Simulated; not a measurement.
# Dielectric response of BaS (110) films, part 2 of 5

Aim: the electronic and static ε of rocksalt BaS (110) from films of several thicknesses in a field.

Plane-wave DFT, PBEsol, built-in PAW.

So far. Step 2 (Relaxation, 10 atoms, units 5): The gap is 1.61 eV, with the valence edge 3.76 eV and the conduction edge 2.15 eV under the upper vacuum level.

### Step 3. Single point on the relaxed film, 10 atoms, units 5

The film was relaxed beforehand; a single point on the relaxed positions gives its levels and potential.

Contents of input.yaml:

```yaml
crystal:
  lattice:
    - [4.51841233, 0.0, 0.0]
    - [0.0, 6.39, 0.0]
    - [0.0, 0.0, 27.0368246636]
  atoms:
    - { symbol: Ba, position: [0.5, 0.5, 0.3405778137] }
    - { symbol: S, position: [0.5, 0.0, 0.3401836687] }
    - { symbol: Ba, position: [0.0, 0.0, 0.4154741113] }
    - { symbol: S, position: [0.0, 0.5, 0.415269321] }
    - { symbol: Ba, position: [0.5, 0.5, 0.4999999994] }
    - { symbol: S, position: [0.5, 0.0, 0.4999999991] }
    - { symbol: Ba, position: [0.0, 0.0, 0.5845258894] }
    - { symbol: S, position: [0.0, 0.5, 0.584730677] }
    - { symbol: Ba, position: [0.5, 0.5, 0.6594221909] }
    - { symbol: S, position: [0.5, 0.0, 0.6598163295] }
kpoints:
  mp_grid: { grid: [6, 4, 1] }
hamiltonian:
  xc: pbesol
scf:
  occupations: { method: fixed }
  convergence: { dr2_threshold: 1.0e-09 }
efield:
  axis: 3
  dipole_correction: true
  ramp_position: 0.97
  ramp_width: 0.06
output:
  eigenvalues: true
  write_potential: true
  write_density: true
  volumetric_format: npy
```

Run with:

```console
$ dft run input.yaml --threads 4 --pin off --max-ram 8192MiB --backend cpu --events-out ev --progress --plain --runs-dir out
```

Numbers of over 12 decimals in the logs are rounded to 6 here.

What it wrote:

```text
[...]
Crystal: 10 atoms, lattice volume = 780.625 Å³
Basis set: ecut = 420 eV, 15261 PW (Γ)
Bands: 50, of which v1, the nominal top of the filled ones, is band 40 counted from 1 (39 counted from 0)
Symmetry: 4 space group operations
k-points: 12 of 24
[...]
SCF iter   1: F=—  HF=-33756.370862 eV  |F-HF|=—  |Δ(HF+E_count)|=         —  Δρ=2.58e-3  dr2=1.24e-1  ethr=1.77e-3  p=0.000 e·Å  D=1.97e-8 V/Å  ΔV_dip=-0.00 eV  dr2_dipole=7.47e-10  V_vac-E_F(+/−)=3.85/3.85 eV  ⟨swp⟩=7.8  Hψ=2909  notcnv=0  defer=96
[...]
SCF iter   9: F=-33756.342783 eV  HF=-33756.342783 eV  |F-HF|=1.89e-10  |Δ(HF+E_count)|=   9.18e-9  Δρ=2.39e-7  dr2=8.46e-10  ethr=1.25e-12  p=-0.000 e·Å  D=-4.62e-7 V/Å  ΔV_dip=0.00 eV  dr2_dipole=1.75e-11  V_vac-E_F(+/−)=3.76/3.76 eV  ⟨swp⟩=24.7  Hψ=4186  notcnv=0
SCF 1 converged in 9 iterations: F = -33756.342783 eV  dr2 = 8.46e-10
[...]
SCF converged after 9 iterations
Free energy (F): -33756.342783 eV
[...]
Internal energy: -33756.342783 eV  (E = F + TS)
E sigma→0 (E₀):  -33756.342783 eV
Fermi energy:    0.463548 eV
Dipole field:    D = 0.000002 V/Å  (p = 0.000010 e·Å, saw-weighted, corrected)
Work function:   Φ+ = 3.7638 eV   Φ− = 3.7639 eV
[...]
--- Band table (eV; the first three rows and the last of 12) ---
  k-point 0: bands = [... 36 lower, 0.0781, 0.2049, 0.2475, 0.4635, 2.0750, 2.6040, 2.8797, 3.1646, ... 6 higher]
  k-point 1: bands = [... 36 lower, -0.2799, 0.1471, 0.1909, 0.4004, 2.1542, 2.7907, 3.0005, 3.2052, ... 6 higher]
  k-point 2: bands = [... 36 lower, -0.3268, 0.0931, 0.1356, 0.3429, 2.2539, 2.9636, 3.1340, 3.2610, ... 6 higher]
  k-point 11: bands = [... 36 lower, -0.3197, -0.1121, 0.0347, 0.0695, 3.5244, 3.5494, 3.9075, 3.9170, ... 6 higher]
```

It took 24 s on 4 threads of Intel Xeon at 2.70GHz, shared host; peak memory 1.4 GiB; 89 s of CPU time.

Reading the cycles: dr2 is the Hartree energy of the density residual (eV), the measure of convergence; HF is the Harris–Foulkes estimate of the energy, which meets the free energy F at convergence.

This step gave:

* dipole along the normal: 1.03e-5 e·Å

Running mean over 2.259 Å of the planar mean; the ramp of the sawtooth is left out. Table of electron's electrostatic potential energy less the highest filled level by z:

```tsv
z (Å)	electron's electrostatic potential energy less the highest filled level (eV)
4	3.76
6	3.74
8	0.846
10	-3.38
12	-2.48
14	-2.54
16	-2.87
18	-2.33
20	3.44
22	3.76
```

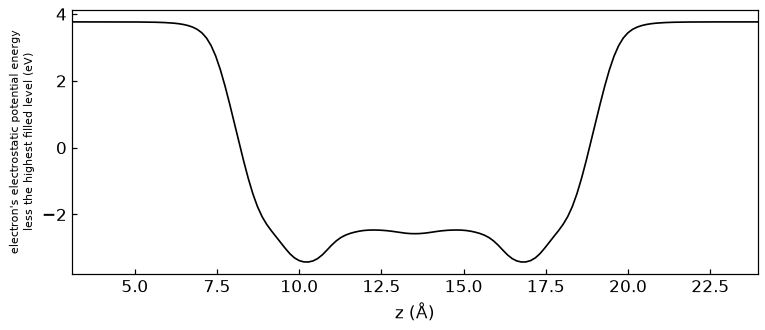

Electron's electrostatic potential energy less the highest filled level against z.

The gap is 1.61 eV, with the valence edge 3.76 eV and the conduction edge 2.15 eV under the upper vacuum level.

### Step 4. Atoms held, 10 atoms, units 5, field 0.1 V/Å

A sawtooth potential applies the field, turning back in the middle of the vacuum. With the dipole correction the typed value is the field outside the slab. The induced dipole is small, so the SCF threshold is tight.

Edit input.yaml of step 3 so:

```diff
@@ -22,3 +22,3 @@
   occupations: { method: fixed }
-  convergence: { dr2_threshold: 1.0e-09 }
+  convergence: { dr2_threshold: 1.0e-10 }
 efield:
@@ -28,4 +28,4 @@
   ramp_width: 0.06
+  amplitude: 0.1
 output:
-  eigenvalues: true
   write_potential: true
```

What it wrote:

```text
[...]
Crystal: 10 atoms, lattice volume = 780.625 Å³
Basis set: ecut = 420 eV, 15261 PW (Γ)
Bands: 50, of which v1, the nominal top of the filled ones, is band 40 counted from 1 (39 counted from 0)
Symmetry: 4 space group operations
k-points: 12 of 24
[...]
SCF iter   1: F=—  HF=-33760.802151 eV  |F-HF|=—  |Δ(HF+E_count)|=         —  Δρ=2.28e-2  dr2=1.42e1  ethr=3.10e-3  p=0.190 e·Å  D=4.41e-2 V/Å  ΔV_dip=-1.19 eV  dr2_dipole=3.23e-3  V_vac-E_F(+/−)=9.54/8.25 eV  ⟨swp⟩=7.5  Hψ=3008  notcnv=0  defer=97
[...]
SCF iter  13: F=-33756.350495 eV  HF=-33756.350495 eV  |F-HF|=6.55e-11  |Δ(HF+E_count)|=  5.97e-10  Δρ=6.74e-8  dr2=3.00e-11  ethr=1.00e-12  p=0.154 e·Å  D=3.58e-2 V/Å  ΔV_dip=-0.97 eV  dr2_dipole=1.38e-14  V_vac-E_F(+/−)=4.47/2.96 eV  ⟨swp⟩=24.5  Hψ=3828  notcnv=0
SCF 1 converged in 13 iterations: F = -33756.350495 eV  dr2 = 3.00e-11
[...]
SCF converged after 13 iterations
[...]
Free energy (F): -33756.350495 eV
[...]
Internal energy: -33756.350495 eV  (E = F + TS)
E sigma→0 (E₀):  -33756.350495 eV
Fermi energy:    0.481314 eV
Dipole field:    D = 0.035755 V/Å  (p = 0.154248 e·Å, saw-weighted, corrected)
Work function:   not extracted (applied field tilts the vacuum); planar V_es + V_field profile in the machine report
[...]
--- Band table (eV; the first three rows and the last of 12) ---
  k-point 0: bands = [... 36 lower, 0.1483, 0.1863, 0.2563, 0.4813, 2.0711, 2.5279, 2.9375, 3.1626, ... 6 higher]
  k-point 1: bands = [... 36 lower, -0.2888, 0.1282, 0.2004, 0.4185, 2.1504, 2.6997, 3.0764, 3.2041, ... 6 higher]
  k-point 2: bands = [... 36 lower, -0.3358, 0.0740, 0.1453, 0.3612, 2.2500, 2.8697, 3.2148, 3.2625, ... 6 higher]
  k-point 11: bands = [... 36 lower, -0.3425, -0.0898, -0.0361, 0.1385, 3.4145, 3.6553, 3.9003, 3.9084, ... 6 higher]
```

The job ended after 26 s (4 threads; peak memory 1.4 GiB).

This step gave:

```yaml
gap_on_the_k_mesh: 1.589 eV
dipole_along_the_normal: 0.1542 e·Å
```

The dipole is 0.154 e·Å, and the gap on the mesh 1.589 eV.

### Step 5. Atoms held, 10 atoms, units 5, field -0.1 V/Å

Edit input.yaml of step 4 so:

```diff
@@ -28,3 +28,3 @@
   ramp_width: 0.06
-  amplitude: 0.1
+  amplitude: -0.1
 output:
```

What it wrote:

```text
[...]
Crystal: 10 atoms, lattice volume = 780.625 Å³
Basis set: ecut = 420 eV, 15261 PW (Γ)
Bands: 50, of which v1, the nominal top of the filled ones, is band 40 counted from 1 (39 counted from 0)
Symmetry: 4 space group operations
k-points: 12 of 24
[...]
k-point 0: bands = [... 36 lower, 0.1483, 0.1863, 0.2563, 0.4813, 2.0711, 2.5279, 2.9375, 3.1626, ... 6 higher]
  k-point 1: bands = [... 36 lower, -0.2888, 0.1282, 0.2004, 0.4185, 2.1504, 2.6997, 3.0764, 3.2041, ... 6 higher]
  k-point 2: bands = [... 36 lower, -0.3358, 0.0740, 0.1453, 0.3612, 2.2500, 2.8697, 3.2148, 3.2625, ... 6 higher]
  k-point 11: bands = [... 36 lower, -0.3425, -0.0898, -0.0361, 0.1385, 3.4145, 3.6553, 3.9003, 3.9084, ... 6 higher]
[key lines of the parts left out:]
SCF converged after 13 iterations
Free energy (F): -33756.350495 eV
Fermi energy:    0.481314 eV
Dipole field:    D = -0.035755 V/Å  (p = -0.154248 e·Å, saw-weighted, corrected)
```

The job ended after 29 s (4 threads; peak memory 1.4 GiB).

The dipole is -0.154 e·Å, and the gap on the mesh 1.589 eV.

### Step 6. Response with the atoms held, 10 atoms, units 5

This step: plane-wave DFT, PBEsol, built-in PAW; response to a field along the normal, atoms held.

The two fields give this film's response with the atoms held: the electronic part.

Numbers from this step:

| Property | Result |
| --- | --- |
| equivalent conductor thickness p/(ε₀AE) | 9.667 Å |
| distance between the outer atoms | 8.642 Å |
| thickness | 11.30 Å |
| inner field over outer field | 0.2103 |
| local ε in the middle | 4.754 |

Local field over the applied field, running mean. From the potentials at -0.1 and 0.1 V/Å; running mean over 2.259 Å, taken twice. Local field over applied field against z:

```tsv
z (Å)	local field over applied field
6	0.932
8	0.501
10	0.154
12	0.204
14	0.211
16	0.173
18	0.248
20	0.763
22	0.985
```

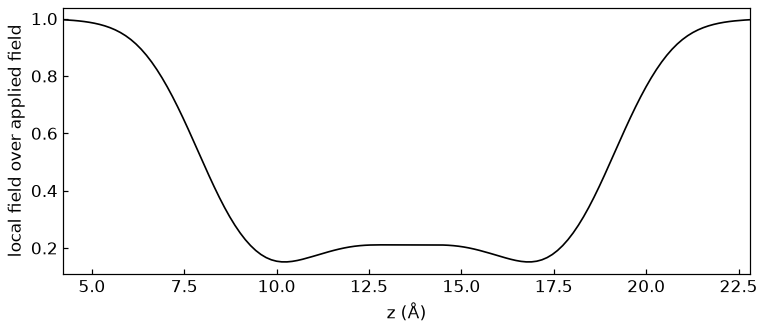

Local field over applied field against z.

The induced electron density oscillates, so the rows of the table below give means over windows of 2 Å about each position, cut where the curve ends. Its maxima inside the range that stand out by 2 % of the span (Å: e/Å³ per V/Å): 8.0: 0.00297, 10.6: -2.1e-4, 12.7: 7.6e-4, 15.2: 5.8e-4, 17.0: 4.3e-4. Its minima: 10.0: -4.3e-4, 11.8: -5.8e-4, 14.4: -7.6e-4, 16.5: 2.1e-4, 19.0: -0.00297.

Electrons, planar mean, per unit field. The induced electron density by z; means over each step:

```tsv
z (Å)	induced electron density (e/Å³ per V/Å)
6	3.6e-4
8	0.00199
10	-5.3e-5
12	-7.8e-5
14	-1.5e-4
16	3.7e-4
18	-0.00100
20	-0.00137
22	-8.4e-5
```

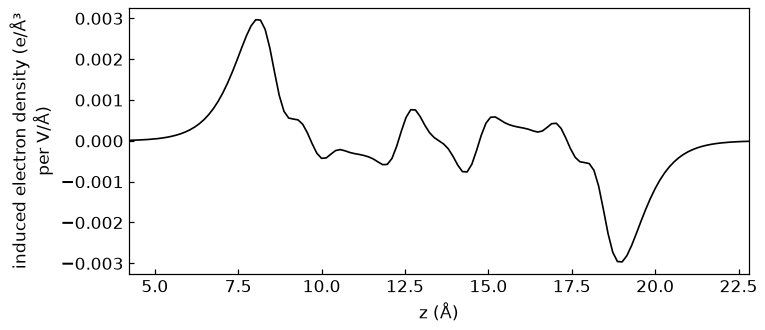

Induced electron density against z.

By hand: between -0.1 and 0.1 V/Å the dipole changes by 0.3085 e·Å, a slope of 1.542 e·Å²/V. A perfect conductor of thickness t has p = ε₀AEt, so t = 180.95 × 1.542 / 28.873 = 9.67 Å (e/ε₀ = 180.95 V·Å, A in Å²).

The induced dipole is that of a conductor 9.67 Å thick.

### Step 7. Relaxing in the field, 10 atoms, field 0.05 V/Å

This step: plane-wave DFT, PBEsol, built-in PAW.

Now the atoms may follow the field. A weak field makes forces of meV/Å to tens of meV/Å, so the force tolerance is set well below the usual one.

Edit input.yaml of step 5 so:

```diff
@@ -28,3 +28,6 @@
   ramp_width: 0.06
-  amplitude: -0.1
+  amplitude: 0.05
+relax:
+  f_tol: 0.0006
+  max_steps: 70
 output:
```

What it wrote:

```text
[...]
Crystal: 10 atoms, lattice volume = 780.625 Å³
Basis set: ecut = 420 eV, 15261 PW (Γ), exchange–correlation on 64×90×384 points (8 copies of the dense FFT grid, shifted against one another)
Bands: 50, of which v1, the nominal top of the filled ones, is band 40 counted from 1 (39 counted from 0)
Symmetry: 4 space group operations
k-points: 12 of 24
[...]
SCF iter   1: F=—  HF=-33760.795494 eV  |F-HF|=—  |Δ(HF+E_count)|=         —  Δρ=2.28e-2  dr2=1.42e1  ethr=3.10e-3  p=0.095 e·Å  D=2.20e-2 V/Å  ΔV_dip=-0.60 eV  dr2_dipole=8.00e-4  V_vac-E_F(+/−)=9.23/8.59 eV  ⟨swp⟩=7.3  Hψ=3180  notcnv=0  defer=96
[...]
SCF iter  13: F=-33756.344419 eV  HF=-33756.344419 eV  |F-HF|=4.37e-11  |Δ(HF+E_count)|=  7.57e-10  Δρ=7.43e-8  dr2=3.53e-11  ethr=1.00e-12  p=0.077 e·Å  D=1.79e-2 V/Å  ΔV_dip=-0.48 eV  dr2_dipole=1.53e-15  V_vac-E_F(+/−)=4.12/3.37 eV  ⟨swp⟩=7.5  Hψ=3229  notcnv=0
SCF 1 converged in 13 iterations: F = -33756.344419 eV  dr2 = 3.53e-11
[...]
relax step   1: F+E_penalty+E_count = -33756.34441873 eV  Δ(F+E_penalty+E_count) = +0.000e0 eV  max|allowed force component| = 2.850e-2 eV/Å  Δτ_max = 0.0000 Å  (13 SCF iters, accepted)
[...]
SCF iter   9: F=-33756.344318 eV  HF=-33756.344318 eV  |F-HF|=1.53e-10  |Δ(HF+E_count)|=   1.12e-9  Δρ=9.68e-8  dr2=6.49e-11  ethr=1.00e-12  p=0.111 e·Å  D=2.57e-2 V/Å  ΔV_dip=-0.70 eV  dr2_dipole=2.07e-12  V_vac-E_F(+/−)=4.02/3.47 eV  ⟨swp⟩=7.4  Hψ=3276  notcnv=0
SCF 2 converged in 9 iterations: F = -33756.344318 eV  dr2 = 6.49e-11
relax step   2: F+E_penalty+E_count = -33756.34431771 eV  Δ(F+E_penalty+E_count) = +1.010e-4 eV  max|allowed force component| = 3.613e-2 eV/Å  Δτ_max = 0.0147 Å  (9 SCF iters, rejected (line search))
SCF iter   1: F=—  HF=-33756.344818 eV  |F-HF|=—  |Δ(HF+E_count)|=         —  Δρ=1.55e-4  dr2=6.65e-4  ethr=1.14e-5  p=0.111 e·Å  D=2.57e-2 V/Å  ΔV_dip=-0.70 eV  dr2_dipole=4.30e-4  V_vac-E_F(+/−)=4.02/3.47 eV  ⟨swp⟩=5.3  Hψ=1158  notcnv=0  defer=96
[...]
SCF iter   9: F=-33756.344832 eV  HF=-33756.344832 eV  |F-HF|=1.46e-11  |Δ(HF+E_count)|=  3.27e-10  Δρ=3.73e-8  dr2=9.37e-12  ethr=1.00e-12  p=0.094 e·Å  D=2.17e-2 V/Å  ΔV_dip=-0.59 eV  dr2_dipole=1.49e-13  V_vac-E_F(+/−)=4.07/3.42 eV  ⟨swp⟩=7.0  Hψ=3128  notcnv=0
SCF 3 converged in 9 iterations: F = -33756.344832 eV  dr2 = 9.37e-12
relax step   3: F+E_penalty+E_count = -33756.34483178 eV  Δ(F+E_penalty+E_count) = -4.131e-4 eV  max|allowed force component| = 1.783e-3 eV/Å  Δτ_max = 0.0066 Å  (9 SCF iters, accepted)
[...]
relax step   4: F+E_penalty+E_count = -33756.34483250 eV  Δ(F+E_penalty+E_count) = -7.186e-7 eV  max|allowed force component| = 6.496e-4 eV/Å  Δτ_max = 0.0003 Å  (5 SCF iters, accepted)
SCF iter   1: F=—  HF=-33756.344833 eV  |F-HF|=—  |Δ(HF+E_count)|=         —  Δρ=3.37e-6  dr2=3.15e-7  ethr=1.84e-9  p=0.094 e·Å  D=2.17e-2 V/Å  ΔV_dip=-0.59 eV  dr2_dipole=1.72e-11  V_vac-E_F(+/−)=4.07/3.42 eV  ⟨swp⟩=2.6  Hψ=1169  notcnv=0  defer=79
[...]
SCF iter   5: F=-33756.344833 eV  HF=-33756.344833 eV  |F-HF|=5.82e-11  |Δ(HF+E_count)|=  2.11e-10  Δρ=5.98e-8  dr2=2.30e-11  ethr=1.00e-12  p=0.094 e·Å  D=2.17e-2 V/Å  ΔV_dip=-0.59 eV  dr2_dipole=7.71e-13  V_vac-E_F(+/−)=4.07/3.42 eV  ⟨swp⟩=7.1  Hψ=3167  notcnv=0
SCF 5 converged in 5 iterations: F = -33756.344833 eV  dr2 = 2.30e-11
relax step   5: F+E_penalty+E_count = -33756.34483271 eV  Δ(F+E_penalty+E_count) = -2.053e-7 eV  max|allowed force component| = 1.358e-4 eV/Å  Δτ_max = 0.0001 Å  (5 SCF iters, accepted)
NSCF: frozen V_eff on 12 k-points
[...]
SCF converged after 5 iterations
[...]
Free energy (F): -33756.344833 eV
[...]
Internal energy: -33756.344833 eV  (E = F + TS)
E sigma→0 (E₀):  -33756.344833 eV
Fermi energy:    0.463825 eV
Dipole field:    D = 0.021710 V/Å  (p = 0.093657 e·Å, saw-weighted, corrected)
Work function:   not extracted (applied field tilts the vacuum); planar V_es + V_field profile in the machine report
[...]
--- Forces (eV/Å), atoms counted from 1 ---
  atom   1  Ba     0.00000000     0.00000000    -0.00002180
  atom   2  S      0.00000000     0.00000000     0.00002444
  atom   3  Ba     0.00000000     0.00000000    -0.00009824
  atom   4  S      0.00000000     0.00000000     0.00013575
  atom   5  Ba     0.00000000     0.00000000    -0.00008822
  atom   6  S      0.00000000     0.00000000     0.00001626
  atom   7  Ba     0.00000000     0.00000000    -0.00009995
  atom   8  S      0.00000000     0.00000000     0.00011489
  atom   9  Ba     0.00000000     0.00000000    -0.00002088
  atom  10  S      0.00000000     0.00000000     0.00003762
  max |Σ_I F_I| component: 1.18e-7 eV/Å
--- Band table (eV; the first three rows and the last of 12) ---
  k-point 0: bands = [... 36 lower, 0.0842, 0.2046, 0.2476, 0.4638, 2.0755, 2.5989, 2.8853, 3.1644, ... 6 higher]
  k-point 1: bands = [... 36 lower, -0.2801, 0.1468, 0.1912, 0.4007, 2.1546, 2.7840, 3.0083, 3.2051, ... 6 higher]
  k-point 2: bands = [... 36 lower, -0.3270, 0.0928, 0.1359, 0.3432, 2.2542, 2.9566, 3.1427, 3.2612, ... 6 higher]
  k-point 11: bands = [... 36 lower, -0.3203, -0.1112, 0.0283, 0.0762, 3.5075, 3.5688, 3.9079, 3.9172, ... 6 higher]
--- Relaxed structure (5 steps of the walk, 4 accepted, 0 SCFs on fresh bases) ---
  F+E_penalty+E_count = -33756.34483271 eV   max|allowed force component| = 1.358e-4 eV/Å
  atoms:
    - { symbol: Ba, position: [0.5, 0.5, 0.340780] }
    - { symbol: S, position: [0.5, 0.0, 0.339937] }
    - { symbol: Ba, position: [0.0, 0.0, 0.415422] }
    - { symbol: S, position: [0.0, 0.5, 0.415351] }
    - { symbol: Ba, position: [0.5, 0.5, 0.500210] }
    - { symbol: S, position: [0.5, 0.0, 0.499777] }
    - { symbol: Ba, position: [0.0, 0.0, 0.584488] }
    - { symbol: S, position: [0.0, 0.5, 0.584820] }
    - { symbol: Ba, position: [0.5, 0.5, 0.659644] }
    - { symbol: S, position: [0.5, 0.0, 0.659571] }
```

Run time: 68 s. Hardware: 4 threads; peak memory 1.3 GiB; 4.2 min of CPU time.

Step by step:

```tsv
step	energy less that of the first step (eV)	largest force component (eV/Å)
1	0.0000	0.0285
2	0.0001	0.0361
3	-0.0004	0.0018
4	-0.0004	0.0006
5	-0.0004	0.0001
```

Relaxation step 2 was tried and not accepted.

Forces are held to the 4 operations that the run works with; a distortion that breaks them can't arise in this run.

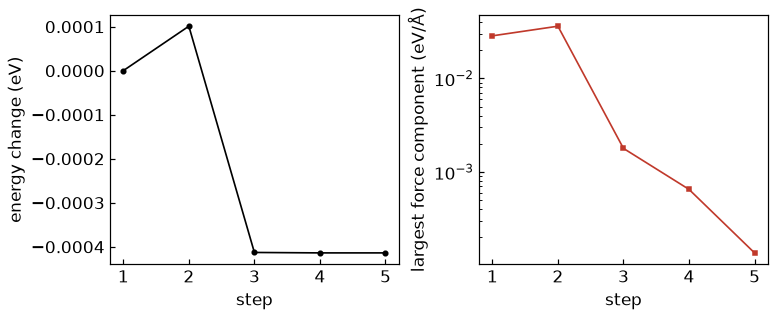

Energy and largest force along the relaxation.

Final coordinates:

```xyz
10
Lattice="4.5184 0.0000 0.0000 0.0000 6.3900 0.0000 0.0000 0.0000 27.0368" Properties=species:S:1:pos:R:3
Ba    2.2592    3.1950    9.2136
S     2.2592    0.0000    9.1908
Ba    0.0000    0.0000   11.2317
S     0.0000    3.1950   11.2298
Ba    2.2592    3.1950   13.5241
S     2.2592    0.0000   13.5124
Ba    0.0000    0.0000   15.8027
S     0.0000    3.1950   15.8117
Ba    2.2592    3.1950   17.8347
S     2.2592    0.0000   17.8327
```

Numbers from this step:

* gap on the k-mesh: 1.611 eV
* dipole along the normal: 0.09366 e·Å

The relaxation took 5 steps and lowered the energy by 4.1e-4 eV; the largest force on the free atoms ends at 1.4e-4 eV/Å.

The dipole is 0.0937 e·Å, and the gap on the mesh 1.611 eV.

### Step 8. Field on, atoms free, 10 atoms, field -0.05 V/Å

The opposite sign, again from the field-free geometry; the difference of the two cancels what relaxes without a field.

Edit input.yaml of step 7 so:

```diff
@@ -28,3 +28,3 @@
   ramp_width: 0.06
-  amplitude: 0.05
+  amplitude: -0.05
 relax:
```

What it wrote:

```text
[...]
Crystal: 10 atoms, lattice volume = 780.625 Å³
Basis set: ecut = 420 eV, 15261 PW (Γ), exchange–correlation on 64×90×384 points (8 copies of the dense FFT grid, shifted against one another)
Bands: 50, of which v1, the nominal top of the filled ones, is band 40 counted from 1 (39 counted from 0)
Symmetry: 4 space group operations
k-points: 12 of 24
[...]
- { symbol: S, position: [0.5, 0.0, 0.340429] }
    - { symbol: Ba, position: [0.0, 0.0, 0.415512] }
    - { symbol: S, position: [0.0, 0.5, 0.415180] }
    - { symbol: Ba, position: [0.5, 0.5, 0.499790] }
    - { symbol: S, position: [0.5, 0.0, 0.500223] }
    - { symbol: Ba, position: [0.0, 0.0, 0.584578] }
    - { symbol: S, position: [0.0, 0.5, 0.584649] }
    - { symbol: Ba, position: [0.5, 0.5, 0.659220] }
    - { symbol: S, position: [0.5, 0.0, 0.660063] }
[key lines of the parts left out:]
SCF converged after 5 iterations
Free energy (F): -33756.344833 eV
Fermi energy:    0.463825 eV
Dipole field:    D = -0.021710 V/Å  (p = -0.093658 e·Å, saw-weighted, corrected)
```

It took 65 s on 4 threads; peak memory 1.3 GiB; 4 min of CPU time.

Step by step:

```tsv
step	energy less that of the first step (eV)	largest force component (eV/Å)
1	0.0000	0.0285
2	0.0001	0.0361
3	-0.0004	0.0018
4	-0.0004	0.0006
5	-0.0004	0.0001
```

Relaxation step 2 was tried and not accepted.

Forces are held to the 4 operations that the run works with; a distortion that breaks them can't arise in this run.

The relaxation took 5 steps and lowered the energy by 4.1e-4 eV; the largest force on the free atoms ends at 1.4e-4 eV/Å.

The dipole is -0.0937 e·Å, and the gap on the mesh 1.611 eV.

(Continued in part 3 of 5.)

[Logs are printed without paths, hosts, clocks, repeated set-up lines and the standing remarks that a program may print on its own settings, such as how far it seeks lower states.]

[Hosts, paths, dates, database ids (printed as entryN), source tags and the programs' standing remarks are cut or masked in the printed files.]

[Maps of the electrostatic potential energy from the program leave out the sawtooth potential of an applied field or a dipole correction, so their vacuum need not be flat; planar profiles and work functions include it.]
